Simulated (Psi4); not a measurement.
# GaHF (SMILES [F][GaH]) at UM06-2X/def2-TZVPP

Aim: the vertical ionisation energy of GaHF at UM06-2X/def2-TZVPP, from 2 runs. 

The calculation is run with Psi4 1.11.

2 further runs of the same task are left out: 2 set aside as unsound or not needed.

## (1) The system as given

The species is GaHF (3 atoms), meant as a doublet with charge 0. SMILES: `[F][GaH]`. Geometry: relaxed at PBE0-D4/def2-TZVP.

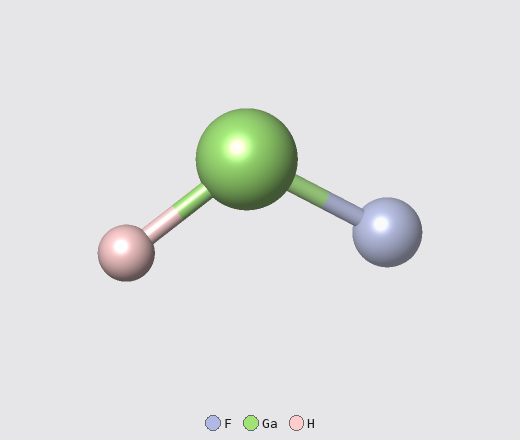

The structure, seen from a chosen angle (fluorine light blue, gallium green, hydrogen pink).

## (2) The energy at UM06-2X/def2-TZVPP

fgah.inp reads:

```
memory 1600 mb

molecule {
  0 2
  F     -1.252000     0.451400    -0.644800
  Ga     0.292400     0.469800     0.214100
  H      0.948600    -0.985900     0.417400
  symmetry c1
}

set basis def2-TZVPP
set reference uks
set puream true
set e_convergence 1e-09
set d_convergence 1e-08
set scf_type pk
set dft_radial_points 99
set dft_spherical_points 590
set maxiter 200

result, w = energy("m06-2x", return_wfn=True)
print_variables()
```

On the command line:

```bash
$ psi4 -n 1 fgah.inp fgah.out
```

fgah.out:

```text
Psi4 1.11 release

   => Loading Basis Set <=

    Name: DEF2-TZVPP
    Role: ORBITAL
    Keyword: BASIS

         ---------------------------------------------------------
                                   SCF
                              UKS Reference
                        1 Threads,   1525 MiB Core
         ---------------------------------------------------------

  ==> Geometry <==

    Molecular point group: c1
    Full point group: Cs

    Geometry (in Angstrom), charge = 0, multiplicity = 2:

       Center              X                  Y                   Z               Mass
    ------------   -----------------  -----------------  -----------------  -----------------
         F           -1.397269032292     0.002037013900     0.000000000000    18.998403162730
         GA           0.369897460223     0.020522622748    -0.000000000000    68.925573500000
         H            1.042329557849    -1.441950246772    -0.000000000000     1.007825032230

  Running in c1 symmetry.

  Rotational constants: A =      8.02522  B =      0.35384  C =      0.33890 [cm^-1]
  Rotational constants: A = 240590.17106  B =  10607.98213  C =  10160.01194 [MHz]
  Nuclear repulsion =   95.413137232115915

  Charge       = 0
  Multiplicity = 2
  Electrons    = 41
  Nalpha       = 21
  Nbeta        = 20

  ==> Algorithm <==

  SCF Algorithm Type is PK.
  DIIS enabled.
  MOM disabled.
  Fractional occupation disabled.
  Guess Type is SAD.
  Energy threshold   = 1.00e-09
  Density threshold  = 1.00e-08
  Integral threshold = 1.00e-12

  ==> Primary Basis <==

  Basis Set: DEF2-TZVPP
    Blend: DEF2-TZVPP
    Number of shells: 33
    Number of basis functions: 93
    Number of Cartesian functions: 106
    Spherical Harmonics?: true
    Max angular momentum: 3

  ==> DFT Potential <==

   => LibXC <=

    Version 7.1.2

   => Composite Functional: M06-2X <=

    Deriv               =              1
    GGA                 =           TRUE
    Meta                =           TRUE

    Exchange Hybrid     =           TRUE
    MP2 Hybrid          =          FALSE

   => Exchange Functionals <=

    1.0000   XC_HYB_MGGA_X_M06_2X

   => Exact (HF) Exchange <=

    0.5400               HF

   => Correlation Functionals <=

    1.0000   XC_MGGA_C_M06_2X

   => LibXC Density Thresholds  <==

    XC_MGGA_C_M06_2X:  1.00E-12
    XC_HYB_MGGA_X_M06_2X:  1.00E-15

   => Molecular Quadrature <=

    Radial Scheme          =       TREUTLER
    Pruning Scheme         =           NONE
    Nuclear Scheme         =       TREUTLER

    Blocking Scheme        =         OCTREE
    BS radius alpha        =              1
    Pruning alpha          =              1
    Radial Points          =             99
    Spherical Points       =            590
    Total Points           =         167767
    Total Blocks           =           1292
    Max Points             =            256
    Max Functions          =             92
    Weights Tolerance      =       1.00E-15

  ==> Integral Setup <==

  Using in-core PK algorithm.
   Calculation information:
      Number of atoms:                   3
      Number of AO shells:              33
      Number of primitives:             66
      Number of atomic orbitals:       106
      Number of basis functions:        93

      Integral cutoff                 1.00e-12
      Number of threads:                 1

  Performing in-core PK
  Using 19110012 doubles for integral storage.
  We computed 148090 shell quartets total.
  Whereas there are 157641 unique shell quartets.

  ==> DiskJK: Disk-Based J/K Matrices <==

    J tasked:                  Yes
    K tasked:                  Yes
    wK tasked:                  No
    Memory [MiB]:              570
    Schwarz Cutoff:          1E-12

  Cached 50.0% of DFT collocation blocks in 0.447 [GiB].

  Minimum eigenvalue in the overlap matrix is 7.4177564602E-03.
  Reciprocal condition number of the overlap matrix is 1.7888341406E-03.
    Using symmetric orthogonalization.

  ==> Pre-Iterations <==

  SCF Guess: Superposition of Atomic Densities via on-the-fly atomic UHF (no occupation information).

   -------------------------
    Irrep   Nso     Nmo
   -------------------------
     A         93      93
   -------------------------
    Total      93      93
   -------------------------

  ==> Iterations <==

                        Total Energy        Delta E     RMS |[F,P]|

   @UKS iter SAD: -2021.29213568862133   -2.02129e+03   0.00000e+00
   @UKS iter   1: -2023.58038913696305   -2.28825e+00   3.36750e-02 DIIS/ADIIS
   @UKS iter   2: -2008.26399600650484    1.53164e+01   1.04978e-01 ADIIS
   @UKS iter   3: -2024.59621706410871   -1.63322e+01   2.47368e-02 DIIS/ADIIS
   @UKS iter   4: -2025.29656446436866   -7.00347e-01   1.13105e-03 DIIS/ADIIS
   @UKS iter   5: -2025.29857680472583   -2.01234e-03   4.53315e-04 DIIS/ADIIS
   @UKS iter   6: -2025.29900496643836   -4.28162e-04   2.03920e-04 DIIS/ADIIS
   @UKS iter   7: -2025.29911230858625   -1.07342e-04   2.92747e-05 DIIS
   @UKS iter   8: -2025.29911674191999   -4.43333e-06   6.22786e-06 DIIS
   @UKS iter   9: -2025.29911729845503   -5.56535e-07   2.04967e-06 DIIS
   @UKS iter  10: -2025.29911736142094   -6.29659e-08   8.12083e-07 DIIS
   @UKS iter  11: -2025.29911737146767   -1.00467e-08   2.52548e-07 DIIS
   @UKS iter  12: -2025.29911737241719   -9.49512e-10   4.75290e-08 DIIS
   @UKS iter  13: -2025.29911737245902   -4.18368e-11   1.25231e-08 DIIS
   @UKS iter  14: -2025.29911737246380   -4.77485e-12   2.86260e-09 DIIS
  Energy and wave function converged.

  ==> Post-Iterations <==

   Electrons on quadrature grid:
      Nalpha   =   20.9999999909 ; deviation = -9.058e-09
      Nbeta    =   19.9999999823 ; deviation = -1.773e-08
      Ntotal   =   40.9999999732 ; deviation = -2.679e-08

   @Spin Contamination Metric:   5.227123218E-03
   @S^2 Expected:                7.500000000E-01
   @S^2 Observed:                7.552271232E-01
   @S   Expected:                5.000000000E-01
   @S   Observed:                5.000000000E-01

    Orbital Energies [Eh]
    ---------------------

    Alpha Occupied:

       1A   -374.775757     2A    -46.650585     3A    -41.405849
       4A    -41.404237     5A    -41.402518     6A    -25.188784
       7A     -5.781277     8A     -4.057084     9A     -4.051755
      10A     -4.048110    11A     -1.267579    12A     -1.021771
      13A     -1.020284    14A     -1.018155    15A     -1.014767
      16A     -1.009537    17A     -0.548131    18A     -0.483378
      19A     -0.474628    20A     -0.439613    21A     -0.273625

    Alpha Virtual:

      22A     -0.041001    23A      0.044198    24A      0.099332
      25A      0.194857    26A      0.196309    27A      0.224497
      28A      0.246074    29A      0.250365    30A      0.254457
      31A      0.278496    32A      0.335468    33A      0.383056
      34A      0.471836    35A      0.646372    36A      0.689667
      37A      0.716192    38A      0.726510    39A      0.816045
      40A      0.826351    41A      0.833624    42A      0.840813
      43A      0.893198    44A      0.913564    45A      0.949393
      46A      0.960764    47A      0.993834    48A      1.034602
      49A      1.054413    50A      1.183113    51A      1.185880
      52A      1.326218    53A      1.420230    54A      2.107509
      55A      2.113432    56A      2.200095    57A      2.273972
      58A      2.277397    59A      2.283495    60A      2.309236
      61A      2.386442    62A      2.429845    63A      2.483214
      64A      2.691566    65A      3.155686    66A      3.168676
      67A      3.238641    68A      3.336522    69A      3.381734
      70A      3.383779    71A      3.413787    72A      3.422522
      73A      3.513542    74A      3.679507    75A      3.771207
      76A      3.790524    77A      3.935492    78A      4.105574
      79A      4.385785    80A      5.342145    81A      6.963022
      82A      6.963390    83A      6.964051    84A      6.967831
      85A      6.975388    86A      6.987391    87A      7.017266
      88A      8.342132    89A      8.349786    90A      8.541634
      91A      8.574599    92A      8.820196    93A     56.964640

    Beta Occupied:

       1A   -374.774307     2A    -46.649034     3A    -41.405129
       4A    -41.402308     5A    -41.401778     6A    -25.186452
       7A     -5.777496     8A     -4.054919     9A     -4.047315
      10A     -4.047154    11A     -1.260740    12A     -1.018973
      13A     -1.018443    14A     -1.016919    15A     -1.012123
      16A     -1.007282    17A     -0.531960    18A     -0.472111
      19A     -0.469814    20A     -0.408580

    Beta Virtual:

      21A     -0.120286    22A     -0.051274    23A      0.027819
      24A      0.054278    25A      0.135419    26A      0.163868
      27A      0.177329    28A      0.215330    29A      0.217132
      30A      0.234544    31A      0.256725    32A      0.295048
      33A      0.369759    34A      0.437729    35A      0.644594
      36A      0.685428    37A      0.709266    38A      0.721065
      39A      0.792552    40A      0.792618    41A      0.814845
      42A      0.824228    43A      0.869519    44A      0.893509
      45A      0.935058    46A      0.944656    47A      0.986911
      48A      1.029473    49A      1.050799    50A      1.164883
      51A      1.171294    52A      1.318598    53A      1.408093
      54A      2.107357    55A      2.113034    56A      2.182569
      57A      2.245371    58A      2.252045    59A      2.272018
      60A      2.280260    61A      2.432049    62A      2.450798
      63A      2.484718    64A      2.691986    65A      3.132401
      66A      3.146840    67A      3.250166    68A      3.347335
      69A      3.385757    70A      3.385899    71A      3.457912
      72A      3.458367    73A      3.527353    74A      3.670753
      75A      3.763141    76A      3.786193    77A      3.937045
      78A      4.105833    79A      4.398417    80A      5.346449
      81A      6.962858    82A      6.964184    83A      6.964393
      84A      6.967978    85A      6.974117    86A      6.986810
      87A      7.015440    88A      8.344935    89A      8.352538
      90A      8.545692    91A      8.580529    92A      8.825532
      93A     56.964475

    Final Occupation by Irrep:
              A
    DOCC [    20 ]
    SOCC [     1 ]
    NA   [    21 ]
    NB   [    20 ]

  @UKS Final Energy: -2025.29911737246380

   => Energetics <=

    Nuclear Repulsion Energy =             95.4131372321159148
    One-Electron Energy =               -3014.9293043013603892
    Two-Electron Energy =                 934.8186792729039780
    DFT Exchange-Correlation Energy =     -40.6016295761229884
    Empirical Dispersion Energy =           0.0000000000000000
    VV10 Nonlocal Energy =                  0.0000000000000000
    Total Energy =                      -2025.2991173724637974

  UHF NO Occupations:
  HONO-2 :   19  A 1.9996574
  HONO-1 :   20  A 1.9977962
  HONO-0 :   21  A 1.0000000
  LUNO+0 :   22  A 0.0022038
  LUNO+1 :   23  A 0.0003426
  LUNO+2 :   24  A 0.0000247
  LUNO+3 :   25  A 0.0000158

Computation Completed

Properties will be evaluated at   0.000000,   0.000000,   0.000000 [a0]

Properties computed using the SCF density matrix

 Multipole Moments:

 ------------------------------------------------------------------------------------
     Multipole            Electronic (a.u.)      Nuclear  (a.u.)        Total (a.u.)
 ------------------------------------------------------------------------------------

 L = 1.  Multiply by 2.5417464519 to convert [e a0] to [Debye]
 Dipole X            :          1.0446654           -0.1252330            0.9194324
 Dipole Y            :          1.5974408           -1.4880002            0.1094406
 Dipole Z            :          0.0000000            0.0000000            0.0000000
 Magnitude           :                                                    0.9259229

 ------------------------------------------------------------------------------------

	total time  =         49 seconds =       0.82 minutes

  Variable Map:
  ----------------------------------------------------------------------------
  "CURRENT ENERGY"              =>   -2025.299117372464
  "CURRENT REFERENCE ENERGY"    =>   -2025.299117372464
  "DD SOLVATION ENERGY"         =>       0.000000000000
  "DFT FUNCTIONAL TOTAL ENERGY" =>   -2025.299117372464
  "DFT TOTAL ENERGY"            =>   -2025.299117372464
  "DFT VV10 ENERGY"             =>       0.000000000000
  "DFT XC ENERGY"               =>     -40.601629576123
  "GRID ELECTRONS ALPHA"        =>      20.999999990942
  "GRID ELECTRONS BETA"         =>      19.999999982272
  "GRID ELECTRONS TOTAL"        =>      40.999999973214
  "NUCLEAR REPULSION ENERGY"    =>      95.413137232116
  "ONE-ELECTRON ENERGY"         =>   -3014.929304301360
  "PCM POLARIZATION ENERGY"     =>       0.000000000000
  "PE ENERGY"                   =>       0.000000000000
  "SCF ITERATION ENERGY"        =>   -2025.299117372464
  "SCF ITERATIONS"              =>      14.000000000000
  "SCF TOTAL ENERGY"            =>   -2025.299117372464
  "TWO-ELECTRON ENERGY"         =>     934.818679272904
  "XC GRID RADIAL POINTS"       =>      99.000000000000
  "XC GRID SPHERICAL POINTS"    =>     590.000000000000
  "XC GRID TOTAL POINTS"        =>  167767.000000000000

  Array Variable Map:
  ----------------------------------------------------------------------------
  "CURRENT DIPOLE"              =>       0.919432417366 ... 0.000000000000 1 by 3
  "SCF DIPOLE"                  =>       0.919432417366 ... 0.000000000000 1 by 3
  "SCF TOTAL ENERGIES"          =>   -2021.292135688621 ... -2025.299117372464 1 by 15

    Psi4 run time: 0:00:48.92
```

Wall time 51 s (1 thread of AMD EPYC 7R43 (Zen 3), shared host); peak memory 0.83 GiB.

[end of part 1 of 2]
